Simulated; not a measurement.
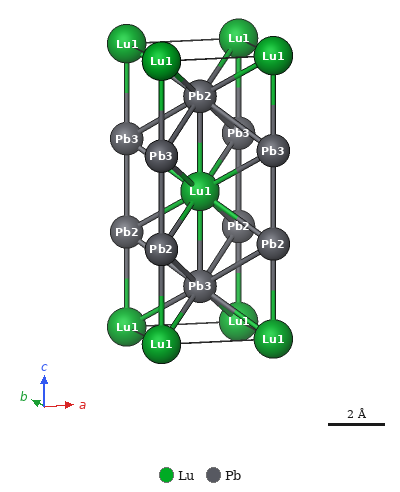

**Figure 1.** The input geometry (ball-and-stick view of the cell 2 times as large as that of the calculation, set on its symmetry axes, seen slightly off an axis; atoms are numbered from 1 in the order of the input). An atom can appear more than once, as a periodic image. Near neighbours in the periodic cell (some may lie outside the picture): Lu has 10 Pb at 3.41 to 3.44 Å; Pb has 5 Lu at 3.41 to 3.44 Å and 5 Pb at 3.38 to 3.44 Å.

**Run report: LuPb2, single-point calculation**

- system: LuPb2 (I4/mmm, 3 atoms in the cell)
- method: DFT, PBEsol, plane waves, PAW, no spin polarisation

The structure was built on a prototype by a generator; it need not be a known phase. Figures and captions count atoms from 1; the log counts them from 0 in places.

### Input
```yaml
crystal:
  lattice:
    - [-2.0956376083, 2.0956376083, 5.1291619332]
    - [2.0956376083, -2.0956376083, 5.1291619332]
    - [2.0956376083, 2.0956376083, -5.1291619332]
  atoms:
    - { symbol: Lu, position: [0.0, 0.0, 0.0] }
    - { symbol: Pb, position: [0.3353, 0.3353, 0.0] }
    - { symbol: Pb, position: [0.6647, 0.6647, 0.0] }
basis:
  ecutwfc: 420
  ecutrho_ratio: 4
kpoints:
  mp_grid: { grid: [12, 12, 12] }
hamiltonian:
  xc: pbesol
scf:
  occupations: { method: gaussian, width: 0.05 }
  initial_density: { chi_scale: 0.1 }
output:
  forces: true
  stress: true
```

Run as:
```bash
dft run input.yaml --threads 4 --pin off --max-ram 9216MiB --backend cpu --events-out ev --progress --plain --runs-dir out
```

### Output
```
Engine: dft, aarch64-unknown-linux-gnu
Pseudopotentials: kind: paw
Pseudopotential: Lu, paw, valence charge 25, recommended cutoff 420 eV (normal), Lu.paw
Pseudopotential: Pb, paw, valence charge 14, recommended cutoff 420 eV (normal), Pb.paw
Functional definition: PBEsol
  exchange = pbesol_x
  correlation = pbesol_c
Crystal: 3 atoms, lattice volume = 90.103 Å³
Basis set: ecut = 420 eV, 1693 PW (Γ), exchange–correlation on 80×80×80 points (8 copies of the dense FFT grid, shifted against one another)
Bands: 31, of which v1, the nominal top of the filled ones, is band 27 counted from 1 (26 counted from 0)
Symmetry: 16 space group operations
Space group: I4/mmm (ITA 139), of the structure as read, at distance tolerance 4.5e-5 Å
k-points: 163 of 1728
Non-local potential: Lu, projectors of the file, l = 0: 3, l = 1: 2, l = 2: 2, l = 3: 3
Non-local potential: Pb, projectors of the file, l = 0: 2, l = 1: 2, l = 2: 2, l = 3: 2
PAW form: soft (Blöchl's): semilocal exchange-correlation on the pseudo side does not see the compensation charge
PAW frozen core: Lu, regenerated for the run's functional, and the local potential with it (the file was generated under x = pbe(κ = 0.804, μ = 0.2195149727645171), c = pbe(β = 0.06672455060314922))
PAW frozen core: Pb, regenerated for the run's functional, and the local potential with it (the file was generated under x = pbe(κ = 0.804, μ = 0.2195149727645171), c = pbe(β = 0.06672455060314922))
PAW one-centre angular grid: Lu, 590 points (default); XC on 64 Gauss nodes
PAW one-centre angular grid: Pb, 590 points (default); XC on 64 Gauss nodes
Initial density: superposition of atomic densities (chi_scale 0.1, normalization cell, long waves kept (reshape's long-wave potential 0.00 eV rms))
Initial wavefunctions: pseudopotential atomic-orbital guess
Functional: x = pbesol(κ = 0.804, μ = 0.12345679012345678), c = pbesol(β = 0.046)
SCF iter   1: F=—  HF=-38125.588192 eV  |F-HF|=—  |Δ(HF+E_count)|=         —  Δρ=7.97e-2  dr2=1.62e1  ethr=3.10e-3  ⟨swp⟩=6.2  Hψ=21676  notcnv=0
preconditioner: auto → Kerker (q_TF=auto, 2.497 Å⁻¹)  [metal: Δε(μ)=0.006 eV  Ē_g=11.543 eV  σ=0.050 eV  W_gap=0.07  n_scr=32 (ndim 8)  ℏωp=26.2 eV  f_vac=0.000  D(μ)=7.83/eV (n_scr^D=102)]
SCF iter   2: F=—  HF=-38122.615963 eV  |F-HF|=—  |Δ(HF+E_count)|=    2.97e0  Δρ=2.94e-2  dr2=2.82e0  ethr=3.10e-3  ⟨swp⟩=4.2  Hψ=14519  notcnv=0  defer=31
SCF iter   3: F=—  HF=-38122.125863 eV  |F-HF|=—  |Δ(HF+E_count)|=   4.90e-1  Δρ=2.34e-2  dr2=7.81e-1  ethr=3.10e-3  ⟨swp⟩=3.6  Hψ=13441  notcnv=0  defer=37
SCF iter   4: F=—  HF=-38121.629733 eV  |F-HF|=—  |Δ(HF+E_count)|=   4.96e-1  Δρ=6.89e-3  dr2=6.11e-2  ethr=1.47e-3  ⟨swp⟩=4.3  Hψ=14099  notcnv=0  defer=52
SCF iter   5: F=—  HF=-38121.667321 eV  |F-HF|=—  |Δ(HF+E_count)|=   3.76e-2  Δρ=3.19e-3  dr2=1.53e-2  ethr=1.15e-4  ⟨swp⟩=4.4  Hψ=16180  notcnv=0  defer=56
SCF iter   6: F=—  HF=-38121.660131 eV  |F-HF|=—  |Δ(HF+E_count)|=   7.19e-3  Δρ=1.04e-3  dr2=1.68e-3  ethr=2.89e-5  ⟨swp⟩=2.2  Hψ=9316  notcnv=0  defer=63
SCF iter   7: F=—  HF=-38121.659993 eV  |F-HF|=—  |Δ(HF+E_count)|=   1.38e-4  Δρ=4.50e-4  dr2=2.60e-4  ethr=3.17e-6  ⟨swp⟩=2.2  Hψ=9384  notcnv=0  defer=63
SCF iter   8: F=—  HF=-38121.659925 eV  |F-HF|=—  |Δ(HF+E_count)|=   6.79e-5  Δρ=1.31e-4  dr2=3.31e-5  ethr=4.90e-7  ⟨swp⟩=2.6  Hψ=10041  notcnv=0  defer=63
SCF iter   9: F=—  HF=-38121.659916 eV  |F-HF|=—  |Δ(HF+E_count)|=   8.66e-6  Δρ=3.37e-5  dr2=1.50e-6  ethr=6.24e-8  ⟨swp⟩=2.0  Hψ=9238  notcnv=0  defer=63
SCF iter  10: F=-38121.659916 eV  HF=-38121.659916 eV  |F-HF|=3.99e-8  |Δ(HF+E_count)|=   3.12e-7  Δρ=9.62e-6  dr2=8.57e-8  ethr=1.89e-10  ⟨swp⟩=11.4  Hψ=44108  notcnv=0
SCF 1 converged in 10 iterations: F = -38121.659916 eV  dr2 = 8.57e-8
  greatest PAW one-centre occupation: 0.998 electrons in one spin orbital (limit 2), on the Lu atom at site 0 (counted from 0), in its partial waves of l = 0
```

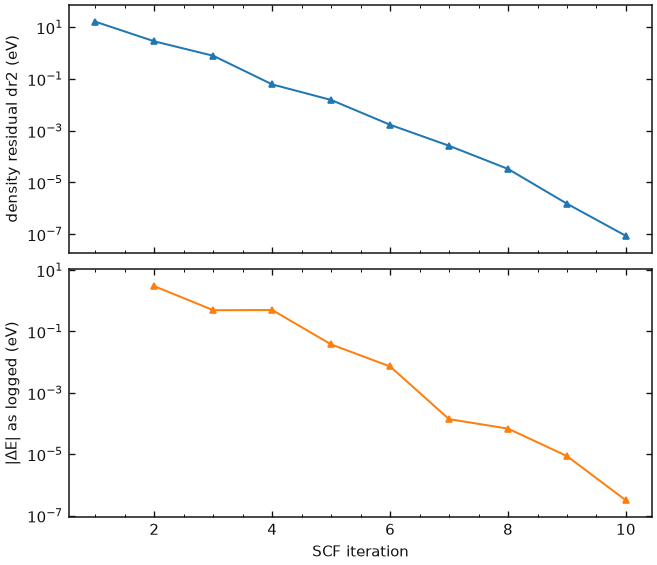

**Figure 2.** Convergence of the self-consistent field: density residual dr2 and size of the energy change against the SCF iteration. The residual falls at every step.

```
SCF converged after 10 iterations
Free energy (F): -38121.659916 eV
Harris-Foulkes:  -38121.659916 eV  (|F-HF|=3.99e-8)
Internal energy: -38121.655924 eV  (E = F + TS)
E sigma→0 (E₀):  -38121.657920 eV
Entropy (-TS):   -0.003992 eV (-1.331 meV/atom)
Fermi energy:    11.536656 eV
--- Per-component energies (eV) ---
  E_band       = -123.412859
  E_kinetic    = 994.744537
  E_local      = -9354.990459  (includes V_loc(G=0)·N_el)
  E_nonlocal   = 1286.113326
  E_hartree    = 3898.714073
  E_xc         = -651.841161
  E_vxc        = -519.810585  (∫ρ·V_xc dr)
  E_paw        = -27770.231989  (= ΣΔE_a)
  E_vpaw       = -326.874081  (= ΣTr[D̂ρ^β])
  E_aug_tail   = 0.000115  (compensation charges beyond the density's cutoff)
  E_ewald      = -6525.480766
  E_core_change = 1.316401  (= ΣΔE_core)
  E_smearing   = -0.003992  (= −TS)
  E_closure    = 0.000000  (closes the sum)
  Σ components = -38121.659916   (vs F -38121.659916, Δ=0.00e0)
--- Forces (eV/Å), atoms counted from 1 ---
  atom   1  Lu    -0.00000000     0.00000000    -0.00000000
  atom   2  Pb    -0.00000000    -0.00000000     0.04273652
  atom   3  Pb    -0.00000000    -0.00000000    -0.04273652
  max |Σ_I F_I| component: 1.11e-16 eV/Å
--- Stress (GPa, compression-positive) ---
       -4.564826       0.000000       0.000000
        0.000000      -4.564826       0.000000
        0.000000      -0.000000      -3.669668
  P = ⅓ Tr σ = -4.2664 GPa (-42.664 kbar)
```

### Summary

| quantity | value |
| --- | --- |
| outcome | converged |
| space group (tolerance 0.01 Å) | I4/mmm (139) |
| electrons treated | 53 |
| free energy | −38121.6599 eV |
| Fermi energy | 11.537 eV |
| pressure | −4.27 GPa |
| largest force (length of the vector) | 0.043 eV/Å |
| hardware | 4 threads of Arm Neoverse V1, 24 GiB of memory available, shared host |
| wall time | 11 s (CPU time 44 s) |
| peak memory | 0.64 GiB |

### Remarks

Settings chosen away from the usual ones: scf.initial_density.chi_scale = 0.1. Spin–orbit coupling is left out, which matters for Pb.
